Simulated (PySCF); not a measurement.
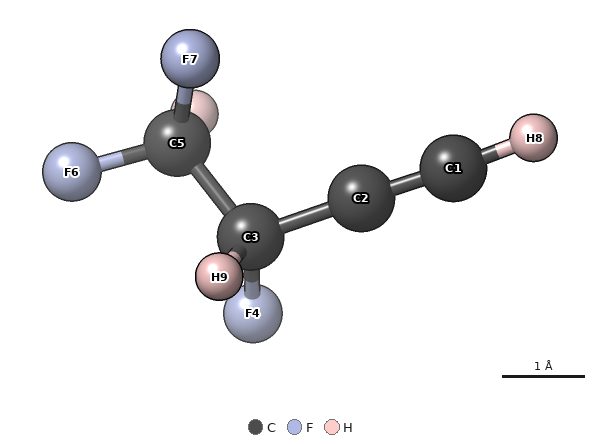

Fig. 1: The structure as given in the input (ball-and-stick view, seen at a tilt; atoms are numbered from 1 in the order of the input). Bond lengths as drawn: C–C 1.20 to 1.52 Å, C–F 1.34 to 1.37 Å and C–H 1.07 to 1.12 Å.

Run report: C₄H₃F₃, geometry relaxation

C₄H₃F₃, computed with PBE0-D3(BJ)/def2-SVP geometry optimisation, gas phase (PySCF 2.14.0).

The input
```
{"job": {"xc": "PBE0", "basis": "def2-SVP", "d3": "d3bj", "grid": 1, "shake": 0.01, "kind": "geom"}, "charge": 0, "multiplicity": 1}
C      2.110900     0.931580    -0.132280
C      1.162100     0.191740    -0.133160
C      0.022550    -0.722960    -0.173060
F      0.147080    -1.536540    -1.274090
C     -1.284740     0.054330    -0.256400
F     -2.333790    -0.743950     0.010420
F     -1.298320     1.030480     0.692390
H      2.919230     1.625370    -0.121550
H      0.036800    -1.367710     0.739690
H     -1.431380     0.516730    -1.225870
```

The first line tells a small driver script what to run in PySCF; the rest is the geometry in Å.

Launched with:
```bash
OMP_NUM_THREADS=1 python <driver script> task.json out
```

What the program printed
```
step   0  E = -452.86130236  max force = 0.023211
step   1  E = -452.86228149  max force = 0.011243
step   2  E = -452.86339046  max force = 0.005271
step   3  E = -452.86359401  max force = 0.002012
step   4  E = -452.86367496  max force = 0.001321
step   5  E = -452.86373593  max force = 0.002009
step   6  E = -452.86376503  max force = 0.001206
step   7  E = -452.86377250  max force = 0.000323
optimisation converged
```

Trajectory as extended XYZ (Å, eV, eV/Å), 8 frames, from step=0 to step=7
```
10
Properties=species:S:1:pos:R:3:forces:R:3 step=0 energy=-12322.98371
C     2.1109    0.9316   -0.1323    0.0929   0.2218   0.0446
C     1.1621    0.1917   -0.1332   -0.4445  -0.3715   0.0198
C     0.0226   -0.7230   -0.1731    0.6898  -0.1396   0.1617
F     0.1471   -1.5365   -1.2741   -0.3898   0.0293   0.0961
C    -1.2847    0.0543   -0.2564   -0.5020   0.1697   1.1936
F    -2.3338   -0.7440    0.0104    0.1316  -0.2523  -0.1955
F    -1.2983    1.0305    0.6924    0.2529  -0.3629  -0.3511
H     2.9192    1.6254   -0.1216    0.3570   0.2050  -0.0025
H     0.0368   -1.3677    0.7397   -0.2472   0.3039  -0.2989
H    -1.4314    0.5167   -1.2259    0.0594   0.1966  -0.6678
10
Properties=species:S:1:pos:R:3:forces:R:3 step=1 energy=-12323.01036
C     2.0085    1.2394   -0.1691    0.2205   0.3000   0.0320
C     1.1193    0.4278   -0.2444   -0.0912  -0.2017  -0.0104
C     0.1104   -0.6088   -0.3894   -0.4082   0.1379  -0.0824
F    -0.0149   -0.9825   -1.7022    0.1045  -0.0672  -0.1952
C    -1.3029   -0.1739    0.0280    0.5327  -0.3478  -0.5781
F    -2.0856   -1.2675   -0.0065   -0.1412   0.0528   0.0689
F    -1.3033    0.3161    1.2684   -0.0785   0.1993   0.0841
H     2.7959    1.9709   -0.1091   -0.0503  -0.0216   0.0271
H     0.3823   -1.4996    0.1900    0.0698  -0.1434   0.2440
H    -1.6637    0.5531   -0.7286   -0.1582   0.0916   0.4099
10
Properties=species:S:1:pos:R:3:forces:R:3 step=2 energy=-12323.04053
C     1.9902    1.2486   -0.1595   -0.0823   0.0089   0.0105
C     1.1190    0.4154   -0.2575    0.1029  -0.0086  -0.0395
C     0.1158   -0.6293   -0.4145   -0.2049  -0.0165  -0.0526
F     0.0165   -1.0184   -1.7293    0.0359  -0.0066   0.1223
C    -1.2857   -0.1809    0.0106   -0.0539  -0.0424  -0.2710
F    -2.1053   -1.2486    0.0133    0.0671  -0.0265  -0.0439
F    -1.2613    0.3300    1.2454    0.1093   0.0601   0.2511
H     2.7556    1.9984   -0.0723    0.0012   0.0080   0.0139
H     0.3853   -1.5115    0.1945   -0.0054   0.0250   0.0081
H    -1.6840    0.5714   -0.6935    0.0301  -0.0014   0.0011
10
Properties=species:S:1:pos:R:3:forces:R:3 step=3 energy=-12323.04607
C     1.9729    1.2567   -0.1563   -0.0796  -0.0011   0.0122
C     1.1154    0.4108   -0.2646    0.1035  -0.0049  -0.0539
C     0.1135   -0.6365   -0.4219    0.0043  -0.0200  -0.0479
F     0.0244   -1.0399   -1.7311    0.0107   0.0014   0.0884
C    -1.2785   -0.1800    0.0029   -0.0375  -0.0439  -0.0450
F    -2.0996   -1.2462    0.0059    0.0066   0.0373  -0.0127
F    -1.2283    0.3225    1.2466   -0.0061  -0.0150   0.0714
H     2.7255    2.0178   -0.0556    0.0070   0.0029   0.0035
H     0.3783   -1.5123    0.1997   -0.0077   0.0382  -0.0080
H    -1.6776    0.5821   -0.6885   -0.0012   0.0052  -0.0081
10
Properties=species:S:1:pos:R:3:forces:R:3 step=4 energy=-12323.04827
C     1.9621    1.2682   -0.1571   -0.0280   0.0308   0.0178
C     1.1181    0.4102   -0.2704    0.0154  -0.0312  -0.0337
C     0.1172   -0.6399   -0.4231    0.0567  -0.0050  -0.0017
F     0.0358   -1.0558   -1.7261   -0.0149  -0.0052   0.0050
C    -1.2750   -0.1831   -0.0012   -0.0379  -0.0013   0.0679
F    -2.1005   -1.2446   -0.0131    0.0031   0.0144  -0.0160
F    -1.2235    0.3013    1.2533   -0.0177  -0.0324  -0.0559
H     2.7044    2.0386   -0.0498    0.0054  -0.0052  -0.0042
H     0.3792   -1.5093    0.2068    0.0091   0.0153   0.0196
H    -1.6717    0.5894   -0.6820    0.0088   0.0199   0.0010
10
Properties=species:S:1:pos:R:3:forces:R:3 step=5 energy=-12323.04993
C     1.9448    1.2867   -0.1565    0.0080   0.0338   0.0152
C     1.1200    0.4111   -0.2740   -0.0332  -0.0270  -0.0071
C     0.1249   -0.6455   -0.4206    0.0430   0.0122   0.0320
F     0.0501   -1.0743   -1.7178   -0.0106  -0.0229  -0.0513
C    -1.2704   -0.1892   -0.0067   -0.0079   0.0278   0.1033
F    -2.1009   -1.2449   -0.0479   -0.0068  -0.0046  -0.0122
F    -1.2266    0.2688    1.2592   -0.0241  -0.0253  -0.0954
H     2.6749    2.0682   -0.0454    0.0033  -0.0061  -0.0072
H     0.3860   -1.5062    0.2211    0.0172  -0.0009   0.0186
H    -1.6568    0.6002   -0.6741    0.0111   0.0130   0.0041
10
Properties=species:S:1:pos:R:3:forces:R:3 step=6 energy=-12323.05072
C     1.9296    1.3035   -0.1531    0.0171   0.0129   0.0059
C     1.1196    0.4143   -0.2728   -0.0349  -0.0027   0.0077
C     0.1326   -0.6497   -0.4159    0.0137   0.0077   0.0341
F     0.0653   -1.0887   -1.7101   -0.0029  -0.0153  -0.0374
C    -1.2676   -0.1955   -0.0117    0.0131   0.0254   0.0505
F    -2.1005   -1.2472   -0.0813   -0.0109  -0.0134  -0.0043
F    -1.2385    0.2422    1.2607   -0.0096  -0.0096  -0.0620
H     2.6519    2.0923   -0.0427   -0.0005  -0.0016  -0.0043
H     0.3958   -1.5033    0.2346    0.0103  -0.0054   0.0101
H    -1.6421    0.6069   -0.6705    0.0047   0.0022  -0.0003
10
Properties=species:S:1:pos:R:3:forces:R:3 step=7 energy=-12323.05093
C     1.9225    1.3122   -0.1485    0.0115  -0.0044  -0.0013
C     1.1177    0.4181   -0.2685   -0.0166   0.0111   0.0102
C     0.1367   -0.6511   -0.4117   -0.0053  -0.0006   0.0113
F     0.0755   -1.0943   -1.7056    0.0064  -0.0061  -0.0085
C    -1.2671   -0.1996   -0.0159    0.0146   0.0085   0.0000
F    -2.0992   -1.2513   -0.0976   -0.0056  -0.0085  -0.0012
F    -1.2490    0.2328    1.2569   -0.0028   0.0048  -0.0080
H     2.6426    2.1032   -0.0401   -0.0032   0.0030  -0.0004
H     0.4020   -1.5013    0.2426    0.0012  -0.0022   0.0038
H    -1.6356    0.6062   -0.6743   -0.0003  -0.0056  -0.0059
```

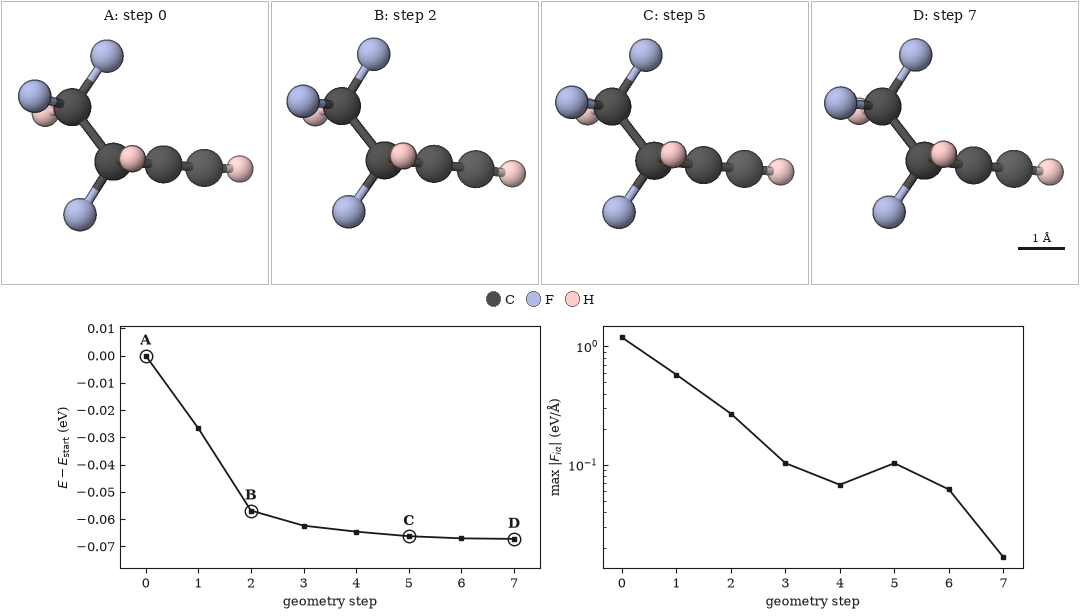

Fig. 2: Frames of the relaxation (ball-and-stick view, seen at a tilt) above the curves, on which the letters mark them (steps are counted from 0).

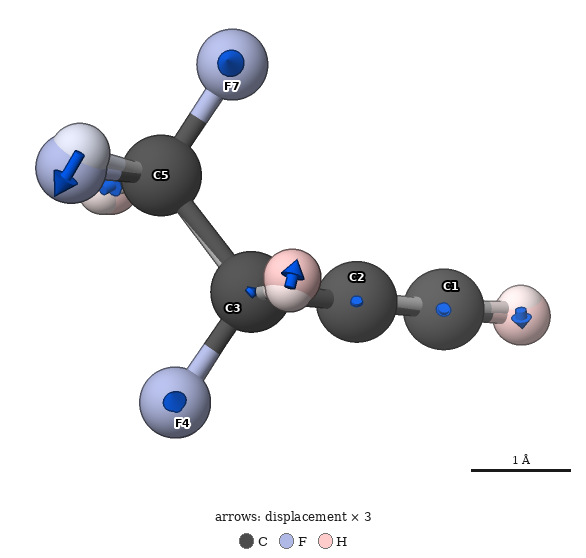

Fig. 3: Start (faint) and end (solid) with the displacements as blue arrows, magnified 3 times (ball-and-stick view, seen at a tilt). The two geometries are laid on each other by the best rigid fit. After 7 geometry steps the energy has fallen by 0.067 eV. Largest force component: 1.2 eV/Å at the start, 0.017 eV/Å at the end. The atom that moves furthest after the best rigid fit is F6 (0.18 Å). Largest moves by element: F 0.18 Å, H 0.11 Å, C 0.04 Å. Among the contacts that change: C5–H10 1.084 → 1.104 Å, C5–F7 1.361 → 1.344 Å, C3–H9 1.118 → 1.105 Å, C1–H8 1.065 → 1.075 Å. Among the angles that change: C5–C3–H9 110.5° → 107.1°, C2–C1–H8 177.3° → 179.7°, C2–C3–F4 108.8° → 111.1°. (Atoms are counted from 1 in the order of the input.)

Summary

| quantity | value |
| --- | --- |
| outcome | converged |
| total energy | −452.863772 hartree |
| dipole moment | 1.75 D |
| point group | C1 |
| hardware | 1 CPU thread, shared host |
| wall time | 39 s |
| peak memory | 0.46 GiB |

Hardware used: one thread of Arm Neoverse V1. The machine was shared with other jobs.
